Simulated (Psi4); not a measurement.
# MgN2H4 (Mg(NH2)2) at M06-L/cc-pCVTZ (density fitting, sweep point 4)

What is the vertical electron affinity of MgN2H4 (Mg(NH2)2) at M06-L/cc-pCVTZ (density fitting, sweep point 4)? 

The results are computed with Psi4 1.11.

### Step 1. The structure to begin with

MgN2H4: 7 atoms, total charge 0, spin state singlet. As SMILES, `[NH2][Mg][NH2]`. Geometry: a GFN1-xTB relaxation, a rough one for these elements and not checked as a minimum.

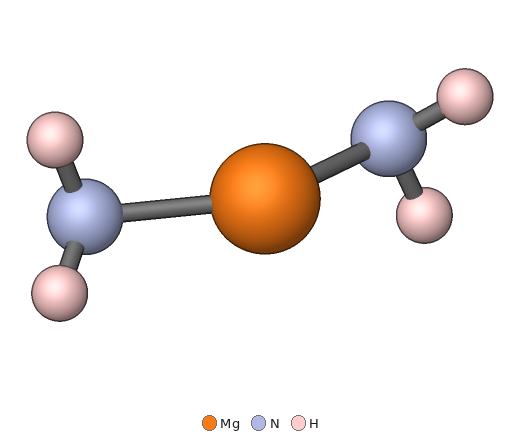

The structure, seen from a chosen angle (magnesium orange, nitrogen light blue, hydrogen pink).

### Step 2. A single-point energy at M06-L/cc-pCVTZ (density fitting, sweep point 4)

File job.in:

```
memory 1.6 GB

molecule {
  0 1
  Mg    -0.223650     0.286500    -0.000720
  N      0.287850    -0.092030     1.810570
  H      0.314170     0.724620     2.411120
  H     -0.431690    -0.692020     2.204970
  N      0.070450    -0.303550    -1.804360
  H      0.740990     0.327400    -2.234660
  H     -0.758130    -0.250920    -2.386910
  symmetry c1
}

set basis cc-pCVTZ
set puream true
set scf_type df
set dft_radial_points 99
set dft_spherical_points 590

e, wfn = energy("m06-l", return_wfn=True)
```

Launch:

```bash
psi4 -i job.in -o job.out -n 1
```

job.out:

```text
[...]
  Running in c1 symmetry.
[...]
  Nuclear repulsion =   82.967765245436823
[...]
  Multiplicity = 1
[...]
  Nalpha       = 15
  Nbeta        = 15
[...]
    Number of basis functions: 201
[...]
   @DF-RKS iter   1:  -311.19784328206748   -1.02350e-01   7.12876e-03 DIIS/ADIIS
[...]
   @DF-RKS iter  11:  -312.03802232286807   -2.82502e-07   7.89956e-07 DIIS
[...]
    Orbital Energies [Eh]
    ---------------------
    Doubly Occupied:
       1A    -46.520638     2A    -14.104912     3A    -14.104842
       4A     -3.047963     5A     -1.752287     6A     -1.749965
       7A     -1.741657     8A     -0.752477     9A     -0.749641
      10A     -0.390942    11A     -0.390434    12A     -0.292224
      13A     -0.268380    14A     -0.200420    15A     -0.187164
[...]
  @DF-RKS Final Energy:  -312.03802232286807
   => Energetics <=
    Nuclear Repulsion Energy =             82.9677652454368229
    One-Electron Energy =                -597.0085708956241888
    Two-Electron Energy =                 233.9297863047515875
    DFT Exchange-Correlation Energy =     -31.9270029774322417
    Empirical Dispersion Energy =           0.0000000000000000
    VV10 Nonlocal Energy =                  0.0000000000000000
    Total Energy =                       -312.0380223228680734
[...]
 Multipole Moments:
 ------------------------------------------------------------------------------------
     Multipole            Electronic (a.u.)      Nuclear  (a.u.)        Total (a.u.)
 ------------------------------------------------------------------------------------
 L = 1.  Multiply by 2.5417464519 to convert [e a0] to [Debye]
 Dipole X            :         -0.8574713           -0.0980622           -0.9555335
 Dipole Y            :          1.1048386            0.0107016            1.1155402
 Dipole Z            :         -0.0038417           -0.0094701           -0.0133118
 Magnitude           :                                                    1.4688946
[...]
```

Wall time 38 s (1 thread of Intel Xeon 6975P-C (Granite Rapids), shared host); peak memory 1.3 GiB.

### Step 3. The doublet anion, same level

File calc.dat:

```
memory 1.6 GB

molecule molecule1 {
  -1 2
  Mg    -0.223650     0.286500    -0.000720
  N      0.287850    -0.092030     1.810570
  H      0.314170     0.724620     2.411120
  H     -0.431690    -0.692020     2.204970
  N      0.070450    -0.303550    -1.804360
  H      0.740990     0.327400    -2.234660
  H     -0.758130    -0.250920    -2.386910
  symmetry c1
}

set reference uks
set puream true
set scf_type df
set dft_radial_points 99
set dft_spherical_points 590
set maxiter 150

E, wfn = energy("m06-l/cc-pCVTZ", return_wfn=True)
```

Launch:

```bash
psi4 -n 1 calc.dat calc.out
```

calc.out:

```text
[...]
  Running in c1 symmetry.
[...]
  Nuclear repulsion =   82.967765245436823
[...]
  Multiplicity = 2
[...]
  Nalpha       = 16
  Nbeta        = 15
[...]
    Number of basis functions: 201
[...]
   @DF-UKS iter   1:  -311.06607478254199    2.94182e-02   7.42765e-03 DIIS/ADIIS
[...]
   @DF-UKS iter  15:  -312.03091140553590   -2.42418e-07   4.62372e-07 DIIS
[...]
   @S^2 Observed:                7.550199933E-01
[...]
    Orbital Energies [Eh]
    ---------------------
    Alpha Occupied:
       1A    -46.317096     2A    -13.927620     3A    -13.927588
       4A     -2.843221     5A     -1.547623     6A     -1.544852
       7A     -1.538286     8A     -0.581577     9A     -0.578853
      10A     -0.222863    11A     -0.221954    12A     -0.121301
      13A     -0.096513    14A     -0.032334    15A     -0.016636
      16A      0.076280
    Alpha Virtual:
      17A      0.129153    18A      0.156197    19A      0.167453
      20A      0.230120    21A      0.245928    22A      0.272510
      23A      0.289684    24A      0.298164    25A      0.309229
[...]
  @DF-UKS Final Energy:  -312.03091140553590
   => Energetics <=
    Nuclear Repulsion Energy =             82.9677652454368229
    One-Electron Energy =                -602.4959550515557112
    Two-Electron Energy =                 239.5705909683980224
    DFT Exchange-Correlation Energy =     -32.0733125678150373
    Empirical Dispersion Energy =           0.0000000000000000
    VV10 Nonlocal Energy =                  0.0000000000000000
    Total Energy =                       -312.0309114055359032
[...]
 Multipole Moments:
 ------------------------------------------------------------------------------------
     Multipole            Electronic (a.u.)      Nuclear  (a.u.)        Total (a.u.)
 ------------------------------------------------------------------------------------
 L = 1.  Multiply by 2.5417464519 to convert [e a0] to [Debye]
 Dipole X            :          0.6943695           -0.0980622            0.5963073
 Dipole Y            :         -0.7777176            0.0107016           -0.7670160
 Dipole Z            :          0.0126233           -0.0094701            0.0031532
 Magnitude           :                                                    0.9715482
[...]
```

Run time: 75 s. Hardware: 1 thread of Intel Xeon 6975P-C (Granite Rapids), shared host; peak memory 1.3 GiB.

### Step 4. What came out

At M06-L/cc-pCVTZ (density fitting, sweep point 4):

```
                                         quantity          value
                     singlet MgN2H4: total energy  -312.03802 Eh
                    singlet MgN2H4: dipole moment         3.73 D
                      singlet MgN2H4: HOMO energy       -5.09 eV
                      singlet MgN2H4: LUMO energy       -1.57 eV
                    singlet MgN2H4: HOMO–LUMO gap        3.53 eV
                      doublet anion: total energy  -312.03091 Eh
doublet anion: HOMO energy (highest over α and β)        2.08 eV
                              doublet anion: ⟨S²⟩          0.755
vertical electron affinity (to the doublet anion)      -0.193 eV
```

In words: The anion lies 0.19 eV (4.5 kcal/mol) above the neutral: the electron isn't bound at this level, and such a value depends on the basis. Without diffuse functions anions come out too high. The HOMO (doublet anion) lies at positive energy, 2.08 eV, as semi-local functionals often give for anions; only total energies tell whether the electron is bound.
